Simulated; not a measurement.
Ligand exchange: B(CH3)2(NH2) + C3H9N → B(CH3)(NH2)2 + C4H10

Species: B(CH3)2(NH2), singlet; C3H9N (propylamine) `CCCN`, singlet; B(CH3)(NH2)2, singlet; C4H10 (butane) `CCCC`, singlet. The partners trade CH3 for NH2: B–CH3 and C–NH2 bonds give way to B–NH2 and C–CH3.

Shapes, held fixed at every level: PBE0-D4/def2-TZVP. Flexible molecules stand in one conformer, not always the lowest. Programs: an electronic-structure code. Electronic energies: no zero-point or thermal term.

| level | kind | ΔE (kJ/mol) | less CCSD(T)/CBS estimate |
| --- | --- | --- | --- |
| HF/def2-TZVPP | Hartree–Fock | -124.2 | -6.5 |
| PBE-D4/def2-TZVPP | GGA | -110.9 | +6.8 |
| B3LYP-D4/def2-TZVPP | global hybrid | -116.7 | +1.0 |
| wB97X-V/def2-TZVPP | range-separated hybrid | -115.2 | +2.5 |
| B2PLYP/def2-TZVPP | double hybrid | -118.7 | -1.0 |
| MP2/def2-TZVPP | perturbation theory | -120.3 | -2.6 |
| CCSD(T)/CBS estimate | coupled cluster or CI | -117.7 | 0.0 |

The highest level, CCSD(T)/CBS estimate, gives ΔE = -117.7 kJ/mol; the levels span -124.2 to -110.9. The column of differences is taken from that level and isn't an error. No measured value is set beside it here. The CBS estimate extrapolates MP2 from def2-TZVPP and def2-QZVPP and adds CCSD(T) − MP2 in the triple-zeta set, cores frozen.

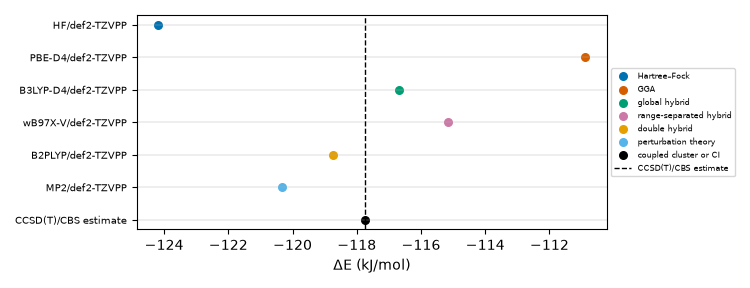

The values of the table, level by level.

Run times: 24 of the runs behind this (inputs of 11 to 14 atoms) took 2.2 s to 3.2 min of wall time each (median 6 s), on 1 to 4 threads of various AMD EPYC, Arm Neoverse and Intel Xeon processors (where recorded), plus one NVIDIA H100 GPU for 2 of the runs. Some hosts and some GPUs were shared, and the program was a development build.
